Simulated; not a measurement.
# 1T-NbSTe bilayer (AA) in a perpendicular field

What dipole does a perpendicular field induce in the 1T-NbSTe bilayer (AA)? A positive field points along +c.

Calculated with an electronic-structure code; plane-wave DFT, r2SCAN-D4, built-in PAW, in the first sound run; inputs show where later runs differ.

**1. The structure**

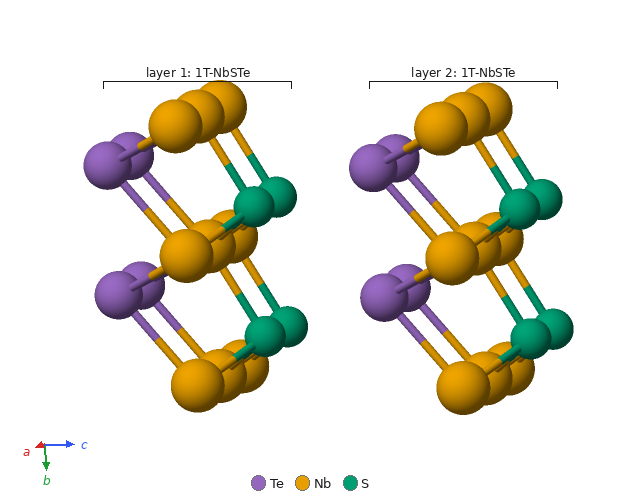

The cell as given, from the side, with the c axis across the page (tellurium purple, niobium orange, sulfur teal). 2×2×1 cells are drawn. Some periodic images of atoms are drawn too.

The cell holds 6 atoms: 2 Te, 2 Nb and 2 S. Its edges and angles: a = 3.724 Å, b = 3.724 Å, c = 50.398 Å, α = 90.0°, β = 90.0°, γ = 120.0°. Regions: layer 1: 1T-NbSTe, 3 atoms (1 Te, 1 Nb and 1 S); layer 2: 1T-NbSTe, 3 atoms (1 Te, 1 Nb and 1 S). Vacuum lies along c.

**2. Relaxation**

The starting cell is a guess, so the in-plane lattice and the atoms are relaxed first, with the slab cut off from its images along the normal.

Input file input.yaml:

```yaml
crystal:
  lattice:
    - [3.723864, 0.0, 0.0]
    - [-1.861932, 3.2249608242, 0.0]
    - [0.0, 0.0, 50.3979021659]
  atoms:
    - { symbol: Te, position: [0.6666666667, 0.3333333333, 0.4037866484] }
    - { symbol: Nb, position: [0.0, 0.0, 0.4416896651], spin: 1.0 }
    - { symbol: S, position: [0.3333333333, 0.6666666667, 0.4687486992] }
    - { symbol: Te, position: [0.6666666667, 0.3333333333, 0.5312513008] }
    - { symbol: Nb, position: [0.0, 0.0, 0.5691543174], spin: 1.0 }
    - { symbol: S, position: [0.3333333333, 0.6666666667, 0.5962133516] }
  periodic: [true, true, false]
magnetization:
  spin_polarized: true
kpoints:
  mp_grid: { grid: [12, 12, 1] }
hamiltonian:
  xc: r2scan
  dispersion: d4
scf:
  occupations: { method: fermi_dirac, width: 0.05 }
  convergence: { dr2_threshold: 1.0e-09 }
relax:
  f_tol: 0.004
  max_steps: 90
  cell: {}
output:
  write_potential: true
  write_density: true
  volumetric_format: npy
```

Started as:

```console
$ dft run input.yaml --threads 4 --pin off --max-ram 12288MiB --backend cpu --events-out ev --progress --plain --runs-dir out
```

Numbers of over 12 decimals in the logs are rounded to 6 here.

What it wrote:

```text
Warning: relax.cell: scf.convergence.dr2_threshold = 1e-9 eV is looser than the 1.54636246103e-10 eV advised for a relaxation that steers and ends on the stress (1e-10 eV for each atom of the cell: 6, times the square of relax.cell.stress_2d_tol = 0.05 N/m over 19.7 Å (the atoms' height at the walk's start and 5 Å past either face), 2.538e-2 GPa, over a crystal's default 0.05). What an SCF threshold leaves in a stress goes as its square root, and in the free energy as the threshold itself, and one threshold admits the most on a small cell: [figures from the program's tests cut] Set scf.convergence.dr2_threshold to 1.54636246103e-10 eV or tighter. [rest of the remark cut]
Engine: dft, aarch64-unknown-linux-gnu
Pseudopotentials: kind: paw
Pseudopotential: Te, paw, valence charge 16, recommended cutoff 500 eV (meta_gga), Te.paw
Pseudopotential: Nb, paw, valence charge 13, recommended cutoff 500 eV (meta_gga), Nb.paw
Pseudopotential: S, paw, valence charge 6, recommended cutoff 500 eV (meta_gga), S.paw
Functional definition: r2SCAN
  parameter k0 = 0.174
  parameter k1 = 0.065
  parameter a1 = 4.9479
  exchange = r2scan_x(k0 = k0, k1 = k1, a1 = a1)
  correlation = r2scan_c
Crystal: 6 atoms, lattice volume = 605.244 Å³
Basis set: ecut = 500 eV, 15375 PW (Γ), exchange–correlation on 120×120×1500 points (64 copies of the dense FFT grid, shifted against one another)
Bands: 44, of which v1, the nominal top of the filled ones, is band 35 counted from 1 (34 counted from 0)
Symmetry: 6 space group operations
Space group: P3m1 (ITA 156), of the structure as read, at distance tolerance 8.5e-5 Å
Magnetic group: BNS 156.49 (UNI 1279), of the structure as read, at distance tolerance 8.5e-5 Å
k-points: 19 of 144 (time reversal used)
Non-local potential: Te, projectors of the file, l = 0: 2, l = 1: 2, l = 2: 2, l = 3: 2
Non-local potential: Nb, projectors of the file, l = 0: 3, l = 1: 2, l = 2: 2, l = 3: 1
Non-local potential: S, projectors of the file, l = 0: 2, l = 1: 2, l = 2: 2
PAW form: soft (Blöchl's): semilocal exchange-correlation on the pseudo side does not see the compensation charge
PAW frozen core: Te, regenerated for the run's functional (the file was generated under x = pbe(κ = 0.804, μ = 0.219515), c = pbe(β = 0.066725))
PAW frozen core: Nb, regenerated for the run's functional (the file was generated under x = pbe(κ = 0.804, μ = 0.219515), c = pbe(β = 0.066725))
PAW frozen core: S, regenerated for the run's functional (the file was generated under x = pbe(κ = 0.804, μ = 0.219515), c = pbe(β = 0.066725))
PAW one-centre angular grid: Te, 590 points (default); XC on 160 Gauss nodes
PAW one-centre angular grid: Nb, 590 points (default); XC on 160 Gauss nodes
PAW one-centre angular grid: S, 302 points (default); XC on 160 Gauss nodes
Initial density: superposition of atomic densities (neutral atoms: chi_scale 0, normalization atom)
Starting moments: Σ|m| = 2 μB on 2 of 6 sites
Initial wavefunctions: pseudopotential atomic-orbital guess
Functional: x = r2scan, c = r2scan; τ floored in thin density (d = 2e-4 eV/Å³)
SCF iter   1: F=—  HF=-24933.986720 eV  |F-HF|=—  |Δ(HF+E_count)|=         —  Δρ=1.54e-2 (↑1.54e-2 ↓1.34e-2)  dr2=9.24e0  dr2_τ=9.27e-2  dr2_m=3.61e-2  M=1.487 μB ∫|m|=1.778 μB  β_m=1.00  ethr=3.10e-3  ⟨swp⟩=17.2  Hψ=11587  notcnv=0
Mixer restart at iter 1: flushing history
preconditioner: auto → LDOS  [metal: Δε(μ)=0.034 eV  Ē_g=7.778 eV  σ=0.050 eV  W_gap=0.17  n_scr=30 (ndim 8)  ℏωp=8.8 eV  f_vac=0.727  D(μ)=2.71/eV (n_scr^D=14)]
spin=Collinear: LDOS preconditioning applied to the charge; magnetization (m = ρ↑ − ρ↓) channel mixes plain (no charge-response kernel on spin).
SCF iter   2: F=—  HF=-24933.514449 eV  |F-HF|=—  |Δ(HF+E_count)|=   4.72e-1  Δρ=9.06e-3 (↑8.27e-3 ↓9.06e-3)  dr2=3.18e0  dr2_τ=2.12e-2  dr2_m=4.13e-3  M=1.529 μB ∫|m|=1.903 μB  β_m=0.44  ethr=3.10e-3  ⟨swp⟩=4.0  Hψ=3626  notcnv=0  defer=50  κ⁻¹=1.0e0(r=1)
SCF iter   3: F=—  HF=-24933.570814 eV  |F-HF|=—  |Δ(HF+E_count)|=   5.64e-2  Δρ=3.96e-3 (↑3.69e-3 ↓3.96e-3)  dr2=2.03e-1  dr2_τ=2.74e-3  dr2_m=1.68e-2  M=1.583 μB ∫|m|=2.033 μB  β_m=1.00  ethr=3.10e-3  ⟨swp⟩=3.6  Hψ=3500  notcnv=0  defer=50  κ⁻¹=4.8e-2(r=2)
SCF iter   4: F=—  HF=-24933.679818 eV  |F-HF|=—  |Δ(HF+E_count)|=         —  Δρ=2.18e-3 (↑2.07e-3 ↓2.18e-3)  dr2=5.57e-2  dr2_τ=8.45e-4  dr2_m=1.45e-3  M=1.668 μB ∫|m|=2.132 μB  β_m=1.00  ethr=2.90e-4  ⟨swp⟩=3.5  Hψ=3706  notcnv=0  defer=40  κ⁻¹=4.8e-2(r=2)
SCF iter   5: F=—  HF=-24933.702892 eV  |F-HF|=—  |Δ(HF+E_count)|=   2.31e-2  Δρ=1.37e-3 (↑1.31e-3 ↓1.37e-3)  dr2=2.09e-2  dr2_τ=2.91e-4  dr2_m=2.90e-4  M=1.694 μB ∫|m|=2.191 μB  β_m=1.00  ethr=7.96e-5  ⟨swp⟩=2.2  Hψ=2469  notcnv=0  defer=40  κ⁻¹=2.2e-3(r=3)
SCF iter   6: F=—  HF=-24933.719355 eV  |F-HF|=—  |Δ(HF+E_count)|=         —  Δρ=3.38e-4 (↑3.31e-4 ↓3.38e-4)  dr2=1.49e-3  dr2_τ=3.32e-5  dr2_m=1.85e-5  M=1.714 μB ∫|m|=2.273 μB  β_m=1.00  ethr=2.99e-5  ⟨swp⟩=3.3  Hψ=3870  notcnv=0  defer=40  κ⁻¹=2.2e-3(r=3)
SCF iter   7: F=—  HF=-24933.719638 eV  |F-HF|=—  |Δ(HF+E_count)|=   2.82e-4  Δρ=1.87e-4 (↑1.87e-4 ↓1.78e-4)  dr2=5.21e-4  dr2_τ=9.27e-6  dr2_m=1.83e-5  M=1.709 μB ∫|m|=2.272 μB  β_m=1.00  ethr=2.13e-6  ⟨swp⟩=2.1  Hψ=2353  notcnv=0  defer=40  κ⁻¹=4.6e-5(r=4)
SCF iter   8: F=—  HF=-24933.719934 eV  |F-HF|=—  |Δ(HF+E_count)|=   2.97e-4  Δρ=8.77e-5 (↑8.77e-5 ↓8.08e-5)  dr2=3.92e-5  dr2_τ=3.32e-6  dr2_m=2.93e-5  M=1.692 μB ∫|m|=2.236 μB  β_m=1.00  ethr=7.45e-7  ⟨swp⟩=2.9  Hψ=3328  notcnv=0  defer=40  κ⁻¹=2.1e-6(r=5)
SCF iter   9: F=—  HF=-24933.720170 eV  |F-HF|=—  |Δ(HF+E_count)|=   2.36e-4  Δρ=4.74e-5 (↑4.63e-5 ↓4.74e-5)  dr2=6.95e-6  dr2_τ=9.04e-7  dr2_m=9.20e-6  M=1.681 μB ∫|m|=2.203 μB  β_m=1.00  ethr=5.59e-8  ⟨swp⟩=3.2  Hψ=3804  notcnv=0  defer=40  κ⁻¹=1.2e-6(r=6)
SCF iter  10: F=—  HF=-24935.292460 eV  |F-HF|=—  |Δ(HF+E_count)|=         —  Δρ=1.29e-2 (↑1.29e-2 ↓1.29e-2)  dr2=1.38e-2  dr2_τ=1.14e-1  dr2_m=9.26e-1  M=-0.167 μB ∫|m|=2.331 μB  β_m=1.00  ethr=9.93e-9  ⟨swp⟩=4.2  Hψ=4107  notcnv=0  defer=40
Mixer restart at iter 10: flushing history
SCF iter  11: F=—  HF=-24933.713752 eV  |F-HF|=—  |Δ(HF+E_count)|=    1.58e0  Δρ=1.93e-3 (↑1.68e-3 ↓1.93e-3)  dr2=2.92e-2  dr2_τ=3.03e-3  dr2_m=1.78e-2  M=0.004 μB ∫|m|=2.140 μB  β_m=0.30  ethr=7.14e-5  ⟨swp⟩=4.7  Hψ=4402  notcnv=0  defer=40
SCF iter  12: F=—  HF=-24933.713791 eV  |F-HF|=—  |Δ(HF+E_count)|=   3.91e-5  Δρ=1.42e-3 (↑1.24e-3 ↓1.42e-3)  dr2=1.31e-2  dr2_τ=9.14e-5  dr2_m=9.69e-3  M=0.003 μB ∫|m|=2.139 μB  β_m=0.30  ethr=4.18e-5  ⟨swp⟩=3.3  Hψ=2489  notcnv=0  defer=39  κ⁻¹=1.0e0(r=1)
[...]
relax step   8: F+E_penalty+E_count = -24934.04700202 eV  Δ(F+E_penalty+E_count) = -2.414e-5 eV  max|allowed force component| = 6.140e-4 eV/Å  Δτ_max = 0.0035 Å  P = -0.001 N/m  Ω = 546.778 Å³  energy of the carried Pulay correction = +3.192e-3 eV  fix = [c, alpha, beta]  reactions: c -0.000 N/m  (15 SCF iters, accepted)
Basis set: ecut = 500 eV, 13971 PW (Γ), exchange–correlation on 108×108×1500 points (64 copies of the dense FFT grid, shifted against one another)
Initial wavefunctions: pseudopotential atomic-orbital guess (no wavefunctions were taken with the density)
iter 1 solved again at ethr=1.33e-7 eV; its pass at ethr=3.10e-3 eV (dr2=9.32e-5 eV) is discarded
SCF iter   1: F=—  HF=-24934.044392 eV  |F-HF|=—  |Δ(HF+E_count)|=         —  Δρ=4.12e-5 (↑3.95e-5 ↓4.12e-5)  dr2=3.72e-6  dr2_τ=1.14e-5  dr2_m=1.44e-8  M=0.717 μB ∫|m|=0.837 μB  β_m=1.00  ethr=1.33e-7  ⟨swp⟩=6.7  Hψ=19788  notcnv=0
spin=Collinear: LDOS preconditioning applied to the charge; magnetization (m = ρ↑ − ρ↓) channel mixes plain (no charge-response kernel on spin).
SCF iter   2: F=—  HF=-24934.044353 eV  |F-HF|=—  |Δ(HF+E_count)|=   3.90e-5  Δρ=2.80e-5 (↑2.80e-5 ↓2.80e-5)  dr2=1.72e-6  dr2_τ=6.93e-7  dr2_m=1.19e-9  M=0.717 μB ∫|m|=0.837 μB  β_m=1.00  ethr=5.32e-9  ⟨swp⟩=3.0  Hψ=3441  notcnv=0  κ⁻¹=1.0e0(r=1)
SCF iter   3: F=—  HF=-24934.044357 eV  |F-HF|=—  |Δ(HF+E_count)|=   3.46e-6  Δρ=1.34e-5 (↑1.34e-5 ↓1.34e-5)  dr2=3.94e-7  dr2_τ=1.56e-7  dr2_m=1.17e-9  M=0.717 μB ∫|m|=0.837 μB  β_m=1.00  ethr=2.46e-9  ⟨swp⟩=2.4  Hψ=2912  notcnv=0  κ⁻¹=6.4e-2(r=2)
SCF iter   4: F=—  HF=-24934.044358 eV  |F-HF|=—  |Δ(HF+E_count)|=   1.07e-6  Δρ=1.39e-6 (↑1.39e-6 ↓1.35e-6)  dr2=1.96e-8  dr2_τ=1.57e-9  dr2_m=5.63e-10  M=0.716 μB ∫|m|=0.836 μB  β_m=1.00  ethr=5.63e-10  ⟨swp⟩=2.6  Hψ=3375  notcnv=0  κ⁻¹=1.1e-3(r=3)
SCF iter   5: F=—  HF=-24934.044358 eV  |F-HF|=—  |Δ(HF+E_count)|=   5.91e-9  Δρ=5.79e-7 (↑5.79e-7 ↓5.20e-7)  dr2=3.31e-9  dr2_τ=1.46e-10  dr2_m=2.83e-10  M=0.716 μB ∫|m|=0.836 μB  β_m=1.00  ethr=2.80e-11  ⟨swp⟩=3.6  Hψ=4097  notcnv=0  κ⁻¹=4.2e-4(r=4)
SCF iter   6: F=—  HF=-24934.044358 eV  |F-HF|=—  |Δ(HF+E_count)|=   1.82e-9  Δρ=2.54e-7 (↑2.54e-7 ↓2.49e-7)  dr2=3.54e-10  dr2_τ=3.66e-11  dr2_m=1.68e-10  M=0.716 μB ∫|m|=0.836 μB  β_m=1.00  ethr=4.73e-12  ⟨swp⟩=3.3  Hψ=3538  notcnv=0  κ⁻¹=1.2e-5(r=5)
SCF iter   7: F=-24934.044358 eV  HF=-24934.044358 eV  |F-HF|=4.37e-10  |Δ(HF+E_count)|=   1.19e-9  Δρ=1.90e-7 (↑1.47e-7 ↓1.90e-7)  dr2=6.13e-10  dr2_τ=1.78e-11  dr2_m=1.09e-10  M=0.716 μB ∫|m|=0.836 μB  ethr=1.00e-12  ⟨swp⟩=12.0  Hψ=13119  notcnv=0
SCF 9 converged in 7 iterations: F = -24934.044358 eV  dr2 = 6.13e-10
relax step   9: F+E_penalty+E_count = -24934.04435775 eV  Δ(F+E_penalty+E_count) = +2.644e-3 eV  max|allowed force component| = 7.401e-4 eV/Å  Δτ_max = 0.0000 Å  P = -0.015 N/m  Ω = 546.778 Å³  fix = [c, alpha, beta]  reactions: c -0.000 N/m  stress off target by 1.50e-2 N/m on what of the cell is left free  SCF on the basis re-selected at this cell (its energy is not comparable with the rows above)  (7 SCF iters)
basis re-selected at this cell: Δ(F+E_penalty+E_count) = +2.644e-3 eV, ΔP = -0.014 N/m vs the last step (what re-selecting the basis moved, of the pressure what is left beyond the Pulay correction that the steps carried, after the strain that the cell walked since its last selection, with what the two solves' SCF thresholds leave and, on support functions, any second-order correction that the steps lacked; it is no measure of the basis error at this ecutwfc). The dense FFT grid was sized anew with the basis: this SCF ran on 27×27×375 points, the steps before it on 30×30×375, so part of this shift can come from that change (see relax.cell in the input reference). [rest of the remark cut]
WARN: The output density's exchange-correlation potential varies sharply where the density is thin. Do not read a vacuum level from v_tot or v_xc, or from such a field of the output density. On a cell that repeats whose density bears no net charge and no dipole along the vacuum's axis use v_es (v_loc + v_h of the components); under efield.dipole_correction with no amplitude use v_es + v_field, which holds any externa [...]
SCF converged after 7 iterations
Stability not checked: this state was not tested for a lower state beside it, because the mixer in use, unlike msr1, does not test its closes by its own steps (another_mixer; see scf.mixing.algorithm and scf.lower_state_search)
Magnetization: 0.7163 μB (35.3582 up, 34.6418 down)
Absolute magnetization: 0.8381 μB (∫|ρ↑−ρ↓|, with the PAW one-centre terms)
Spin contamination: 0.0131 ħ² per cell (⟨S²⟩ above its minimum at these occupations)
Per-site moments (μB) at R_I (Å): [(-0.017813, 1.159997), (0.240826, 1.021260), (0.015055, 1.021260), (-0.016939, 1.159946), (0.201301, 1.020250), (0.014011, 1.020250)]
Free energy (F): -24934.044358 eV
Harris-Foulkes:  -24934.044358 eV  (|F-HF|=4.37e-10)
Internal energy: -24934.011600 eV  (E = F + TS)
E sigma→0 (E₀):  -24934.027979 eV
Entropy (-TS):   -0.032758 eV (-5.460 meV/atom)
Fermi energy:    -4.896048 eV
--- Per-component energies (eV) ---
  E_band       = -1913.636034
  E_kinetic    = 1359.469964
  E_local      = -354351.478620  (includes V_loc(G=0)·N_el)
  E_nonlocal   = -326.250212
  E_hartree    = 176623.085759
  E_xc         = -752.974024
  E_vxc        = -884.710496  (∫ρ·V_xc dr)
  E_paw        = -16772.074719  (= ΣΔE_a)
  E_vpaw       = -1008.789139  (= ΣTr[D̂ρ^β])
  E_aug_tail   = -0.000068  (compensation charges beyond the density's cutoff)
  E_vtau       = 51.950417  (kinetic-family band-sum trace: ∫τ·v_τ [+ j·A + Jᵃ·Aᵃ] dr)
  E_ewald      = 169286.919831
  E_disp       = -0.674827  (pairwise vdW)
  E_core_change = -0.034684  (= ΣΔE_core)
  E_smearing   = -0.032758  (= −TS)
  E_closure    = 0.000000  (closes the sum)
  Σ components = -24934.044358   (vs F -24934.044358, Δ=0.00e0)
--- Forces (eV/Å), atoms counted from 1 ---
  atom   1  Te    -0.00000000     0.00000000    -0.00001109
  atom   2  Nb     0.00000000    -0.00000000    -0.00012431
  atom   3  S      0.00000000    -0.00000000    -0.00073988
  atom   4  Te    -0.00000000     0.00000000     0.00062010
  atom   5  Nb     0.00000000    -0.00000000     0.00020300
  atom   6  S      0.00000000    -0.00000000     0.00005335
  max |Σ_I F_I| component: 1.17e-6 eV/Å
--- 2D stress c σ (N/m, compression-positive) ---
       -0.014957       0.000000      -0.000000
       -0.000000      -0.014957      -0.000000
       -0.000000      -0.000000      -0.000000
  P = ½ c Tr σ = -0.0150 N/m
--- Band table (eV; the first three rows and the last of 38) ---
  k-point 0 ↑: bands = [... 31 lower, -5.1870, -5.1608, -5.1608, -4.6341, -4.3830, -4.3830, -4.2865, -4.2865, ... 5 higher]
  k-point 1 ↑: bands = [... 31 lower, -5.6811, -5.4783, -5.4380, -4.8670, -4.7742, -4.0927, -4.0129, -4.0053, ... 5 higher]
  k-point 2 ↑: bands = [... 31 lower, -6.6165, -5.8726, -5.8201, -5.0802, -5.0086, -3.9035, -3.7413, -3.6521, ... 5 higher]
  k-point 18 ↓: bands = [... 31 lower, -8.1900, -7.9747, -7.9050, -3.8770, -3.7411, -3.5874, -3.5543, -3.5421, ... 5 higher]
  the weakly bound empty levels are not read free of the cell's end (no_gap_told)
--- Relaxed structure (8 steps of the walk, 8 accepted, 1 SCFs on fresh bases) ---
  F+E_penalty+E_count = -24934.04435775 eV   max|allowed force component| = 7.401e-4 eV/Å   (the final SCF, on the basis selected at the relaxed cell)
  cell:  # Å, volume = 546.7783 Å³
    - [3.539436, 0.0, 0]
    - [-1.769718, 3.065242, 0]
    - [0, 0, 50.3979021659]
  atoms:
    - { symbol: Te, position: [0.666667, 0.333333, 0.402726] }
    - { symbol: Nb, position: [0, 0, 0.441059] }
    - { symbol: S, position: [0.333333, 0.666667, 0.468793] }
    - { symbol: Te, position: [0.666667, 0.333333, 0.531320] }
    - { symbol: Nb, position: [0, 0, 0.569649] }
    - { symbol: S, position: [0.333333, 0.666667, 0.597297] }
```

The job ended after 17 min (4 threads of Arm Neoverse V2, shared host; peak memory 3.1 GiB; 67 min of CPU time).

Step by step:

```
step  energy less that of the first step (eV)  largest force component (eV/Å)  volume (Å³)
   1                                   0.0000                          0.7857       605.24
   2                                  -0.2074                          0.9529       556.59
   3                                  -0.2992                          0.3549       536.01
   4                                  -0.3255                          0.0559       549.95
   5                                  -0.3269                          0.0259       546.75
   6                                  -0.3269                          0.0141       546.76
   7                                  -0.3269                          0.0081       546.90
   8                                  -0.3269                          0.0006       546.78
  9*                                  -0.3243                          0.0007       546.78
```

Relaxation steps marked * repeat the geometry before them on a plane-wave basis chosen anew for their cell, so energy and pressure can jump there.

The run keeps the 6 symmetry operations that it works with, so distortions that break them were not tested.

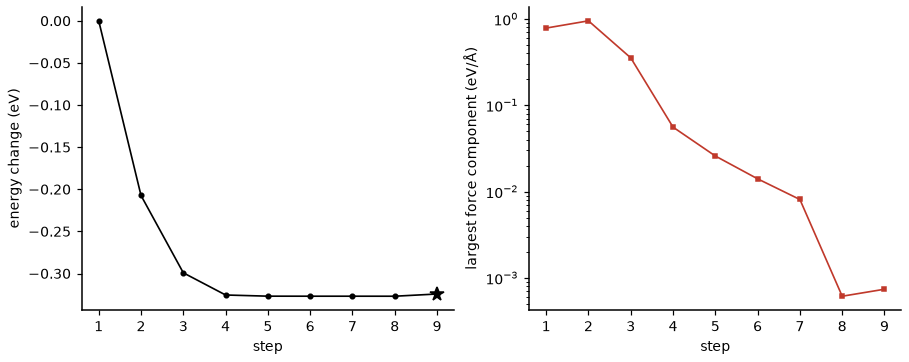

Energy and largest force along the relaxation. Stars mark steps on a basis chosen anew.

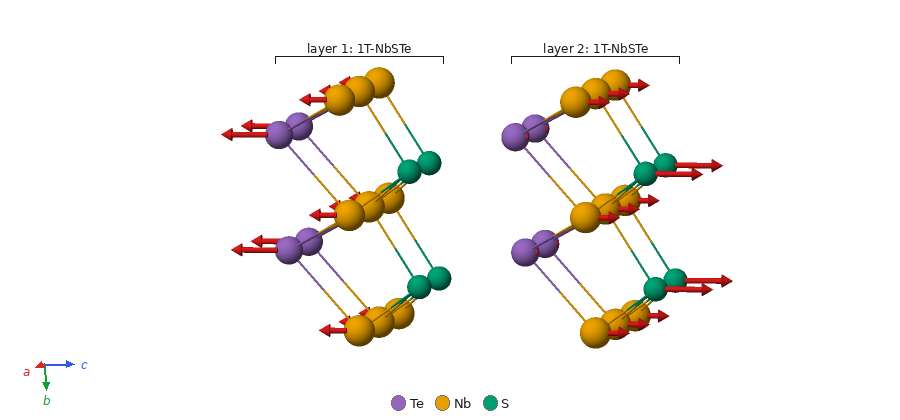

Displacements in the relaxation, exaggerated, measured against the changing cell; the longest in the cell stands for 0.05 Å. 2×2×1 cells are drawn. Some periodic images of atoms are drawn too.

```
cell as run  before  after  change
      a (Å)   3.724  3.539  -5.0 %
      b (Å)   3.724  3.539  -5.0 %
```

The atoms that moved most (Å, along periodic axes as changes of fractional coordinates times the final cell, across vacuum about the mean position):

```
atom     dx     dy      dz  length
  S6  0.000  0.000   0.055   0.055
 Te1  0.000  0.000  -0.053   0.053
 Nb2  0.000  0.000  -0.032   0.032
 Nb5  0.000  0.000   0.025   0.025
```

The relaxed structure:

```xyz
6
Lattice="3.5394 0.0000 0.0000 -1.7697 3.0652 0.0000 0.0000 0.0000 50.3979" Properties=species:S:1:pos:R:3
Te    1.7697    1.0217   20.2966
Nb    0.0000    0.0000   22.2284
S     0.0000    2.0435   23.6262
Te    1.7697    1.0217   26.7774
Nb    0.0000    0.0000   28.7091
S     0.0000    2.0435   30.1025
```

This step gave:

| Item | Value |
| --- | --- |
| energy at zero smearing | -24934.0280 eV |
| total moment | 0.7163 μB |
| site moments | -0.01781, 0.2408, 0.01505, -0.01694, 0.2013, 0.01401 μB |

Site moment by atom:

```
atom  site moment (μB)
 Te1            -0.018
 Nb2             0.241
  S3             0.015
 Te4            -0.017
 Nb5             0.201
  S6             0.014
```

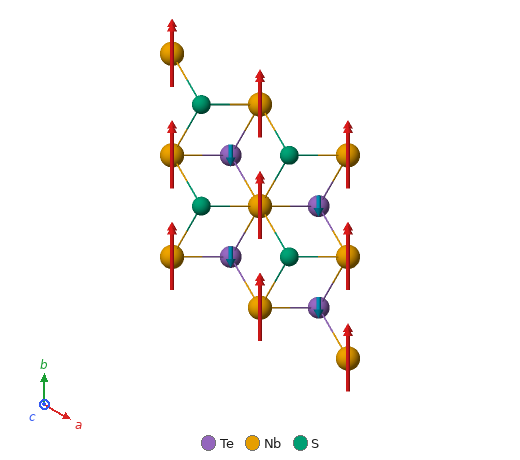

Site moment as arrows, the longest 0.241 μB. Up and down stand for the sign. Arrows give size and sign along the axis of quantisation, drawn up and down the page. Each arrow also spans its atom, so small moments look longer than they are. The two directions have two colours. 2×2×1 cells are drawn. Some periodic images of atoms are drawn too.

The lattice constant a goes from 3.724 to 3.539 Å.

(Continued in part 2 of 4.)

[Logs are printed without paths, hosts, clocks, repeated set-up lines and the standing remarks that a program may print on its own settings, such as how far it seeks lower states.]

[Hosts, paths, dates, database ids (printed as entryN), source tags and the programs' standing remarks are cut or masked in the printed files.]

[Maps of the electrostatic potential energy from the program leave out the sawtooth potential of an applied field or a dipole correction, so their vacuum need not be flat; planar profiles and work functions include it.]
